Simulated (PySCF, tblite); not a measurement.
**C4H9BF2O2: geometry, infrared bands and NMR shifts**

Wanted: the infrared bands and NMR shifts of C4H9BF2O2 (`CC(=O)[C@H](F)[O+](C)[BH2-]F`), by calculation.

Computed with tblite 0.8.0 and PySCF 2.14.0, with density-fitted response routines of our own, on a single molecule in the gas phase. Atoms are numbered from 0 throughout.

**1. Starting geometry**

18 atoms, charge 0, multiplicity 1; geometry from: force field or distance geometry start.

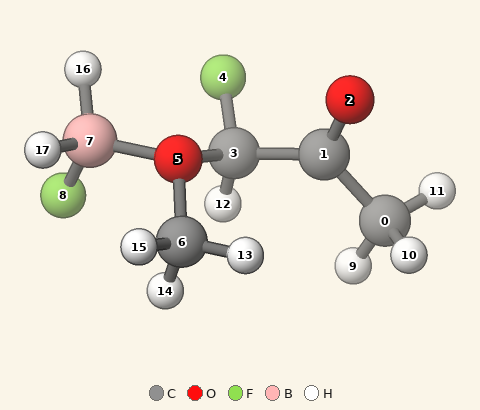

The starting geometry (carbon grey, oxygen red, fluorine green, boron pink, hydrogen white), atoms numbered.

**2. Geometry optimisation with GFN2-xTB**

The job: settings as JSON, then the geometry in Å.

```
{"job": {"kind": "relax", "xc": "GFN2-xTB", "basis": "xTB"}, "charge": 0, "multiplicity": 1}
C      2.569600    -0.127700    -0.511900
C      1.490100     0.160500     0.497000
O      1.715000    -0.119700     1.682300
C      0.167500     0.771600     0.105700
F      0.075300     1.969900     0.804800
O     -0.919000    -0.112700     0.462500
C     -0.917400    -1.246900    -0.402100
B     -2.232500     0.602200     0.331200
F     -2.410600     1.150900    -1.010300
H      2.228100     0.156700    -1.528300
H      2.799300    -1.210300    -0.506700
H      3.471700     0.448800    -0.257500
H      0.160400     1.004500    -0.965900
H      0.011100    -1.850900    -0.263700
H     -1.003000    -0.967600    -1.475100
H     -1.751200    -1.944900    -0.127100
H     -2.321600     1.477800     1.134000
H     -3.141400    -0.155800     0.559400
```

Run with:

```sh
OMP_NUM_THREADS=1 python probes_run.py task.json out
```

One launch serves the whole session: the jobs run in the order shown.

The log of the run:

```text
step      E/eV     max force
  0    -870.18664    3.855
  1    -870.44200    4.203
  2    -870.63557    1.071
  3    -870.70732    0.604
  4    -870.75348    0.302
  5    -870.76588    0.231
  6    -870.77222    0.200
  7    -870.77640    0.196
  8    -870.78065    0.193
  9    -870.78423    0.166
 10    -870.78729    0.124
 11    -870.78961    0.130
 12    -870.79181    0.166
 13    -870.79430    0.149
 14    -870.79698    0.142
 15    -870.79936    0.114
 16    -870.80127    0.100
 17    -870.80287    0.101
 18    -870.80436    0.098
 19    -870.80571    0.087
 20    -870.80687    0.076
 21    -870.80799    0.102
 22    -870.80932    0.114
 23    -870.81089    0.103
 24    -870.81253    0.093
 25    -870.81419    0.108
 26    -870.81621    0.124
 27    -870.81914    0.173
 28    -870.82328    0.204
 29    -870.82825    0.178
 30    -870.83327    0.162
 31    -870.83785    0.151
 32    -870.84221    0.199
 33    -870.84646    0.200
 34    -870.85029    0.150
 35    -870.85344    0.121
 36    -870.85586    0.120
 37    -870.85714    0.183
 38    -870.85897    0.165
 39    -870.86041    0.128
 40    -870.86293    0.118
 41    -870.86472    0.154
 42    -870.86754    0.156
 43    -870.87047    0.128
 44    -870.87439    0.137
 45    -870.87859    0.136
 46    -870.88247    0.143
 47    -870.88567    0.136
 48    -870.88860    0.181
 49    -870.89135    0.189
 50    -870.89524    0.155
 51    -870.89959    0.126
 52    -870.90133    0.073
 53    -870.90297    0.075
 54    -870.90405    0.094
 55    -870.90522    0.092
 56    -870.90647    0.070
 57    -870.90765    0.106
 58    -870.90885    0.114
 59    -870.91024    0.117
 60    -870.91207    0.124
 61    -870.91382    0.112
 62    -870.91537    0.103
 63    -870.91670    0.118
 64    -870.91863    0.105
 65    -870.92130    0.118
 66    -870.92443    0.141
 67    -870.92665    0.148
 68    -870.92863    0.141
 69    -870.93072    0.135
 70    -870.93364    0.144
 71    -870.93644    0.124
 72    -870.93873    0.113
 73    -870.93998    0.071
 74    -870.94067    0.075
 75    -870.94149    0.091
 76    -870.94257    0.061
 77    -870.94326    0.061
 78    -870.94370    0.068
 79    -870.94417    0.086
 80    -870.94488    0.115
 81    -870.94574    0.091
 82    -870.94651    0.074
 83    -870.94703    0.065
 84    -870.94742    0.064
 85    -870.94780    0.060
 86    -870.94831    0.052
 87    -870.94861    0.047
 88    -870.94891    0.046
 89    -870.94912    0.047
 90    -870.94933    0.045
 91    -870.94955    0.042
 92    -870.94983    0.047
 93    -870.95023    0.054
 94    -870.95083    0.085
 95    -870.95172    0.116
 96    -870.95299    0.144
 97    -870.95483    0.157
 98    -870.95109    0.625
 99    -870.95880    0.139
100    -870.96189    0.128
101    -870.97178    0.374
102    -870.98122    0.277
103    -870.98281    0.606
104    -870.99164    0.573
105    -870.99717    0.441
106    -871.00543    0.287
107    -871.01143    0.436
108    -871.02027    0.388
109    -871.03173    0.337
110    -871.03517    0.490
111    -871.04187    0.194
112    -871.04292    0.473
113    -871.05190    0.220
114    -871.05872    0.157
115    -871.06932    0.190
116    -871.07501    0.388
117    -871.08247    0.193
118    -871.09000    0.181
119    -871.10085    0.260
120    -871.10834    0.337
121    -871.11837    0.307
122    -871.13139    0.256
123    -871.13929    0.209
124    -871.14422    0.370
125    -871.15414    0.263
126    -871.16408    0.201
127    -871.17837    0.264
128    -871.19488    0.294
129    -871.20874    0.383
130    -871.22210    0.398
131    -871.22641    0.368
132    -871.23524    0.244
133    -871.23925    0.153
134    -871.24379    0.112
135    -871.24572    0.103
136    -871.24672    0.050
137    -871.24739    0.062
138    -871.24781    0.080
139    -871.24811    0.068
140    -871.24838    0.067
141    -871.24861    0.050
142    -871.24892    0.049
143    -871.24941    0.054
144    -871.25002    0.055
145    -871.25057    0.060
146    -871.25098    0.059
147    -871.25127    0.052
148    -871.25152    0.040
149    -871.25177    0.042
150    -871.25196    0.042
151    -871.25210    0.040
152    -871.25221    0.028
153    -871.25230    0.021
154    -871.25237    0.021
155    -871.25241    0.018
156    -871.25244    0.012
157    -871.25246    0.010
```

Along the way: (not every step is listed)

```
step  energy from step 0 (eV)  largest force (eV/Å)
   0                   0.0000                3.8553
   1                  -0.2554                4.2028
   2                  -0.4489                1.0710
   3                  -0.5207                0.6044
   4                  -0.5668                0.3018
   5                  -0.5792                0.2314
   6                  -0.5856                0.1996
   7                  -0.5898                0.1960
   8                  -0.5940                0.1932
  22                  -0.6227                0.1139
  36                  -0.6692                0.1197
  50                  -0.7086                0.1549
  64                  -0.7320                0.1048
  78                  -0.7571                0.0677
  92                  -0.7632                0.0468
 106                  -0.8188                0.2865
 120                  -0.9217                0.3366
 134                  -1.0571                0.1120
 148                  -1.0649                0.0396
 152                  -1.0656                0.0281
 153                  -1.0657                0.0210
 154                  -1.0657                0.0210
 155                  -1.0658                0.0176
 156                  -1.0658                0.0121
 157                  -1.0658                0.0100
```

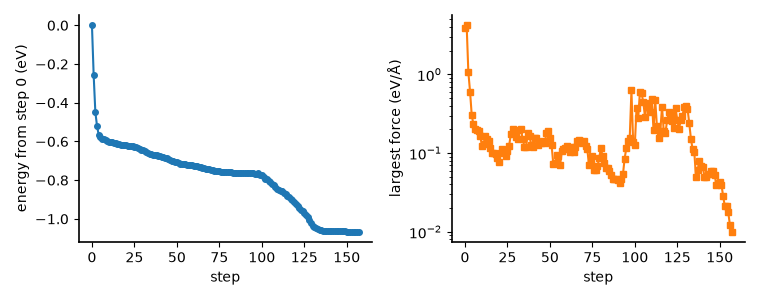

Energy and largest force along the relaxation.

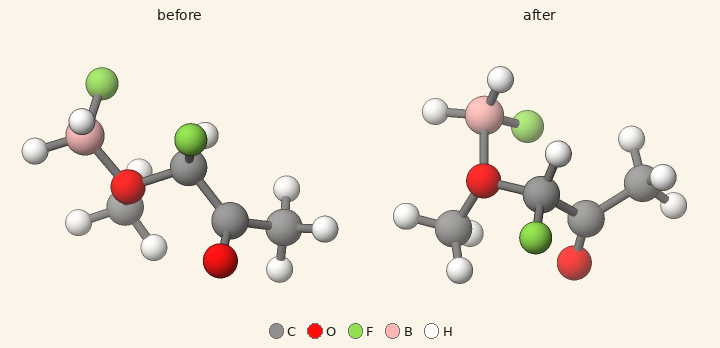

Before and after, at one scale.

Distances of close pairs at the start and the end, largest changes first:

```
  bond  before (Å)  after (Å)  change (Å)
 O5–B7       1.501      1.699      +0.198
 B7–F8       1.460      1.376      -0.084
 C1–C3       1.509      1.559      +0.050
 C3–O5       1.446      1.400      -0.046
 C1–O2       1.239      1.199      -0.040
C6–H15       1.122      1.088      -0.034
C6–H13       1.116      1.090      -0.026
B7–H17       1.205      1.180      -0.025
```

The final coordinates are the input of the step that follows.

**3. Infrared spectrum with GFN2-xTB**

The job: settings as JSON, then the geometry in Å.

```
{"job": {"kind": "ir", "xc": "GFN2-xTB", "basis": "xTB"}, "charge": 0, "multiplicity": 1}
C      2.160204     0.596603    -0.965935
C      1.328018    -0.308143    -0.120184
O      1.423259    -1.502159    -0.076395
C      0.295974     0.437734     0.779227
F      0.644139     0.207845     2.089518
O     -1.039359     0.049533     0.621621
C     -1.292863    -1.354177     0.779807
B     -1.673634     0.687917    -0.819187
F     -0.781026     0.223169    -1.757408
H      1.512874     1.063199    -1.707796
H      2.932303     0.023365    -1.471813
H      2.608676     1.380462    -0.358958
H      0.327257     1.522396     0.623960
H     -0.753330    -1.723336     1.651956
H     -0.996921    -1.912023    -0.109239
H     -2.365661    -1.445302     0.935592
H     -1.594330     1.860653    -0.661616
H     -2.744341     0.198583    -0.904791
```

The log of the run:

```text
mode    cm-1     km/mol
  1      34.9      1.95
  2      48.9      7.93
  3     117.4      7.52
  4     152.3      1.75
  5     159.5      3.20
  6     197.2      5.78
  7     208.7      2.03
  8     240.8      5.95
  9     261.8     24.18
 10     305.5      6.28
 11     330.4      5.03
 12     368.0     53.87
 13     451.1     35.75
 14     560.0     61.43
 15     587.3      6.46
 16     674.4     20.15
 17     837.1     12.85
 18     843.4     17.91
 19     927.6     79.55
 20     961.0     55.79
 21     970.1     81.40
 22     983.5     89.30
 23     996.5     35.11
 24    1012.9     31.97
 25    1048.4    190.43
 26    1087.4    149.10
 27    1125.9      7.18
 28    1149.3     58.20
 29    1156.7     15.59
 30    1222.4    105.80
 31    1258.4      2.55
 32    1280.4      2.50
 33    1356.8     57.01
 34    1396.0      8.82
 35    1430.8     20.10
 36    1438.2     14.47
 37    1440.3     12.45
 38    1456.4     15.44
 39    1793.6    272.72
 40    2513.9    175.64
 41    2566.6    171.70
 42    2947.8     10.08
 43    3007.1      3.94
 44    3016.9      4.41
 45    3018.1      2.57
 46    3027.6      3.51
 47    3041.7      5.06
 48    3061.9      4.39
```

The strongest bands and the atoms that carry them (share of the mass-weighted mode):

```
cm⁻¹  km/mol                               atoms
 970    81.4  B7 18 %, F8 15 %, H9 14 %, C3 13 %
 984    89.3                    B7 22 %, F8 21 %
1048   190.4         H16 44 %, H17 34 %, B7 11 %
1087   149.1                    C3 26 %, O5 24 %
1222   105.8         H16 42 %, H17 38 %, B7 15 %
1794   272.7                    C1 61 %, O2 37 %
2514   175.6                            H16 92 %
2567   171.7                            H17 91 %
```

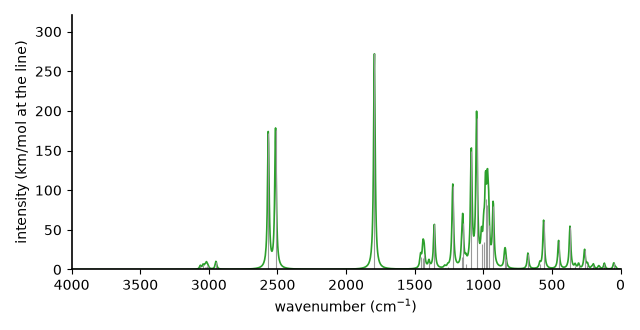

The infrared spectrum from these modes, unscaled. Lines are broadened to a width of 14 cm⁻¹ (Lorentzian).

**4. Nuclear shieldings: PBE0/pcSseg-1**

Settings changed since step 3:

```diff
@@ -1,2 +1,2 @@
-{"job": {"kind": "ir", "xc": "GFN2-xTB", "basis": "xTB"}, "charge": 0, "multiplicity": 1}
+{"job": {"kind": "nmr", "xc": "PBE0", "basis": "pcSseg-1"}, "charge": 0, "multiplicity": 1}
 C      2.160204     0.596603    -0.965935
```

With the program's defaults for keys left out, this is: GIAO PBE0/pcSseg-1 NMR shielding, non-relativistic, gas phase.

The log of the run:

```text
coarse grid: 15360 points
cycle   1  E = -531.9259961187  dE =  1.179e+00  |g| = 1.054e+00  |ddm| = 3.546e+00
cycle   2  E = -531.3790884399  dE =  5.469e-01  |g| = 2.033e+00  |ddm| = 2.443e+00
cycle   3  E = -532.1166115165  dE = -7.375e-01  |g| = 2.597e-01  |ddm| = 1.856e+00
cycle   4  E = -532.1276587152  dE = -1.105e-02  |g| = 1.057e-01  |ddm| = 2.577e-01
cycle   5  E = -532.1294262478  dE = -1.768e-03  |g| = 1.874e-02  |ddm| = 7.801e-02
cycle   6  E = -532.1294924003  dE = -6.615e-05  |g| = 6.500e-03  |ddm| = 1.656e-02
cycle   7  E = -532.1294998114  dE = -7.411e-06  |g| = 1.854e-03  |ddm| = 4.978e-03
final grid: 150016 points
cycle   8  E = -532.2154508269  dE = -4.612e-05  |g| = 1.621e-02  |ddm| = 3.200e-02
cycle   9  E = -532.2153469827  dE =  1.038e-04  |g| = 2.909e-02  |ddm| = 2.801e-02
cycle  10  E = -532.2154965138  dE = -1.495e-04  |g| = 3.333e-03  |ddm| = 1.932e-02
cycle  11  E = -532.2154985682  dE = -2.054e-06  |g| = 5.641e-04  |ddm| = 2.468e-03
cycle  12  E = -532.2154986173  dE = -4.909e-08  |g| = 2.140e-04  |ddm| = 5.269e-04
cycle  13  E = -532.2154986262  dE = -8.867e-09  |g| = 5.656e-05  |ddm| = 1.819e-04
cycle  14  E = -532.2154986267  dE = -5.100e-10  |g| = 1.974e-05  |ddm| = 4.834e-05
converged SCF energy = -532.2154986267

GIAO shielding tensors (ppm)
atom      isotropic    diamagn.    paramagn.     s11        s22        s33       span
  0 C      154.423     253.143     -98.720    133.015    140.112    190.143     57.128
  1 C      -17.776     251.583    -269.360   -118.042    -28.116     92.829    210.871
  2 O     -332.125     401.469    -733.594   -925.009   -420.933    349.567   1274.576
  3 C       80.243     247.426    -167.182     61.219     83.211     96.300     35.080
  4 F      345.574     473.639    -128.065    267.418    373.118    396.186    128.768
  5 O      237.073     401.353    -164.279    145.361    263.279    302.581    157.220
  6 C      127.730     247.025    -119.294     99.884    106.001    177.305     77.421
  7 B       87.736     187.426     -99.690     71.745     91.333    100.132     28.387
  8 F      352.770     476.815    -124.045    247.076    281.169    530.064    282.988
  9 H       28.442      30.022      -1.580     24.616     29.217     31.493      6.877
 10 H       29.464      28.027       1.437     26.200     27.424     34.768      8.568
 11 H       29.367      29.100       0.267     26.150     28.724     33.226      7.077
 12 H       25.670      32.510      -6.839     22.393     25.779     28.839      6.447
 13 H       27.323      29.884      -2.561     23.328     25.930     32.711      9.383
 14 H       27.267      30.888      -3.621     23.779     25.740     32.281      8.502
 15 H       27.919      29.057      -1.138     23.811     25.848     34.098     10.288
 16 H       28.008      31.543      -3.535     25.723     27.509     30.792      5.069
 17 H       28.146      31.005      -2.859     25.299     27.950     31.188      5.889
```

Run time: 45 s. Hardware: 1 thread of Arm Neoverse V1, shared host; peak memory 0.88 GiB.

The references, computed at this level on geometries of the same kind, shield at (ppm): ¹H TMS 31.72, ¹³C TMS 186.9, ¹⁹F CFCl3 170.9, ¹⁷O H2O 336.1, ¹¹B BF3·OEt2 100.1. Their shielding less the atom's gives the shift. The references are single molecules in the gas phase, so shifts against H2O, NH3, PH3, H3PO4 or CFCl3 are not on the usual liquid scales and can be off by tens of ppm. Atoms listed in one row are averaged.

```
        atoms                                               environment  σ (ppm)  δ (ppm)  δ scaled to CDCl3
           C1                                    ketone carbonyl carbon    -17.8    204.7              197.9
           C3                 sp3 CH bonded to F and O, α to a carbonyl     80.2    106.7              102.2
           C6                                 methyl carbon bonded to O    127.7     59.2               55.9
           C0                             methyl carbon α to a carbonyl    154.4     32.5               29.8
          H12  hydrogen on an sp3 CH bonded to F and O, α to a carbonyl    25.67     6.05               5.81
H13, H14, H15                   hydrogen on a methyl carbon bonded to O    27.50     4.21               4.08
          H16                        hydrogen on a boron bonded to F, O    28.01     3.71                  –
          H17                        hydrogen on a boron bonded to F, O    28.15     3.57                  –
 H9, H10, H11               hydrogen on a methyl carbon α to a carbonyl    29.09     2.63               2.58
           O2                                             ketone oxygen   -332.1    668.2                  –
           O5                            donor oxygen of a Lewis adduct    237.1     99.0                  –
           F4                                 fluorine on an sp3 carbon    345.6   -174.6                  –
           F8                                      fluorine bonded to B    352.8   -181.8                  –
           B7                                 boron bonded to F, O, 2 H     87.7     12.3                  –
```

The scaled column applies a straight-line fit of computed shieldings to shifts measured in CDCl3, and one for carbons that bear F (root-mean-square error 0.16 ppm for H, 1.9 ppm for C).

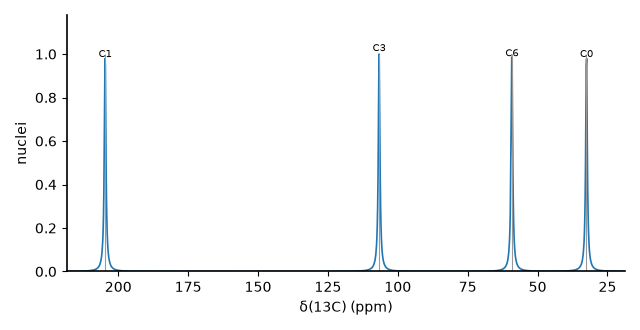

¹³C lines at the computed shifts, without couplings. Lines are broadened to a width of 0.69 ppm (Lorentzian).

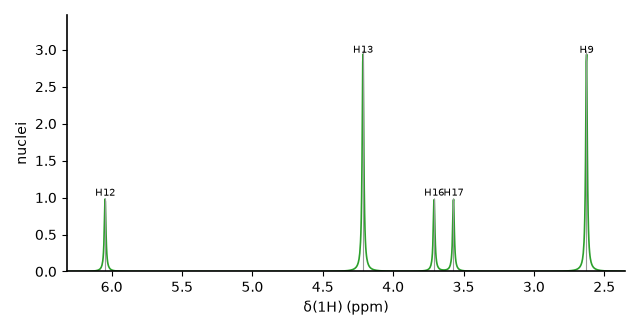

¹H lines at the computed shifts, without couplings. Lines are broadened to a width of 0.01 ppm (Lorentzian).

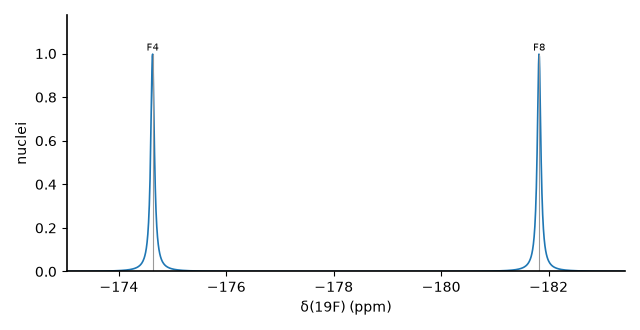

¹⁹F lines at the computed shifts, without couplings. Lines are broadened to a width of 0.08 ppm (Lorentzian).

Charges from the same density, by scheme (e):

```
atoms  Mulliken    IAO  Hirshfeld  ESP fit
   C0     -0.26  -0.48      -0.12    -0.58
   C1      0.16   0.38       0.17     0.64
   O2     -0.34  -0.38      -0.20    -0.46
   C3      0.43   0.30       0.14     0.11
   F4     -0.31  -0.30      -0.10    -0.20
   O5     -0.53  -0.19       0.00    -0.10
   C6     -0.05  -0.22      -0.02    -0.30
   B7      0.45   0.14       0.07     0.26
   F8     -0.39  -0.40      -0.17    -0.29
```

Mulliken charges:

C0 -0.26; C1 0.16; O2 -0.34; C3 0.43; F4 -0.31; O5 -0.53; C6 -0.05; B7 0.45; F8 -0.39; H9 0.18; H10 0.15; H11 0.14; H12 0.14; H13 0.15; H14 0.16; H15 0.15; H16 -0.12; H17 -0.12

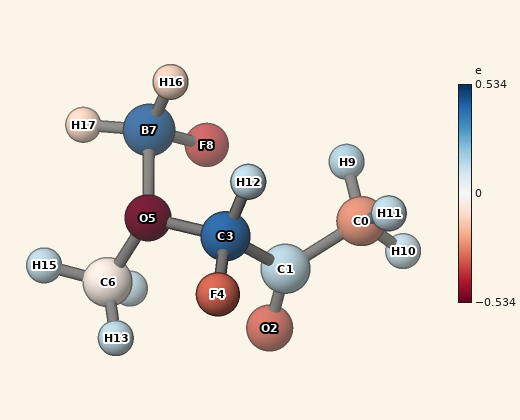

Mulliken charges, as colours on the atoms.

Mayer bond orders: C0–C1 1.01, C1–O2 2.03, C1–C3 0.87, C3–F4 0.93, C3–O5 0.86, O5–C6 0.80, O5–B7 0.40, B7–F8 0.92.

Orbitals, density, ELF and potential are computed afterwards from the orbital file.

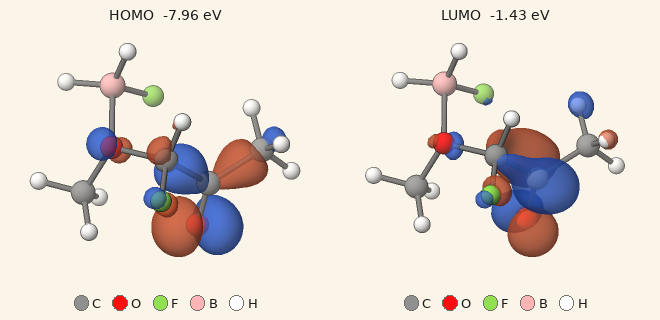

PBE0/pcSseg-1 orbitals near the gap, drawn at the value that encloses 70 % of each; the two colours are the two signs.

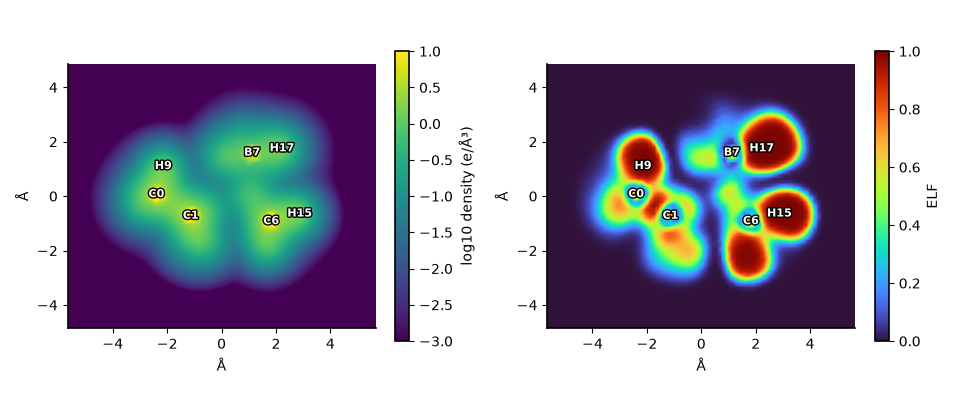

Density (left) and ELF (right) in a plane through or near 7 of the atoms.

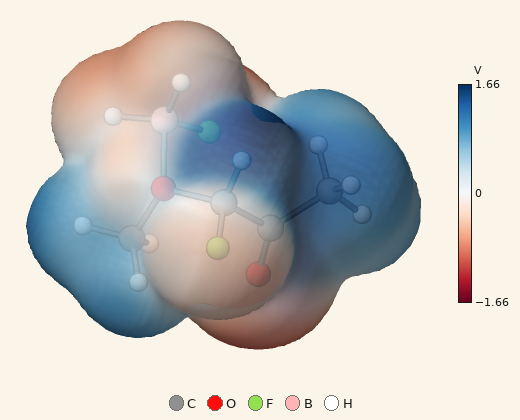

Electrostatic potential on the surface of density 0.002 e/bohr³; red is low, blue high. It runs from -1.25 V near F8 to 1.66 V near H12.

**5. Results**

| quantity | value |
| --- | --- |
| strongest single infrared mode (GFN2-xTB) | 1794 cm⁻¹, 273 km/mol |
| zero-point energy (GFN2-xTB) | 83.0 kcal/mol |
| ¹³C shifts against TMS (PBE0/pcSseg-1) | 204.7, 106.7, 59.2, 32.5 ppm |
| ¹H shifts against TMS (PBE0/pcSseg-1, means over atoms taken as alike) | 6.05, 4.21, 3.71, 3.57, 2.63 ppm |
| ¹⁷O shifts against H2O (PBE0/pcSseg-1) | 668.2, 99.0 ppm |
| ¹⁹F shifts against CFCl3 (PBE0/pcSseg-1) | -174.6, -181.8 ppm |
| ¹¹B shifts against BF3·OEt2 (PBE0/pcSseg-1) | 12.3 ppm |
| surface potential, least and greatest | -1.25 V and 1.66 V |

What this shows: Over 157 steps the energy fell by 1.066 eV; of the close pairs, O5–B7 changed most, 1.501 to 1.699 Å. No mode is imaginary among the 48: a minimum at this level. The strongest single mode, at 1794 cm⁻¹, moves mainly C1 and O2. GFN2-xTB is a fitted tight-binding method: band positions and strengths are rough. Its intensities can rank the bands wrongly. The most deshielded carbon is C1 (ketone carbonyl carbon), at 204.7 ppm: low-lying n→π* states of the double bond to the heteroatom give a large paramagnetic term (-269 ppm). The most deshielded hydrogen is H12 (hydrogen on an sp3 CH bonded to F and O, α to a carbonyl), at 6.05 ppm: its carbon carries F and O, hence the downfield position. At PBE0/pcSseg-1: The widest tensor belongs to O2: span 1275 ppm, with a paramagnetic part of -734 ppm. At PBE0/pcSseg-1, counted by nearest atom on the grid, the HOMO lies on O2 55 %; C0, C3 about 10 % each, the LUMO on C1 43 %; O2 30 %.
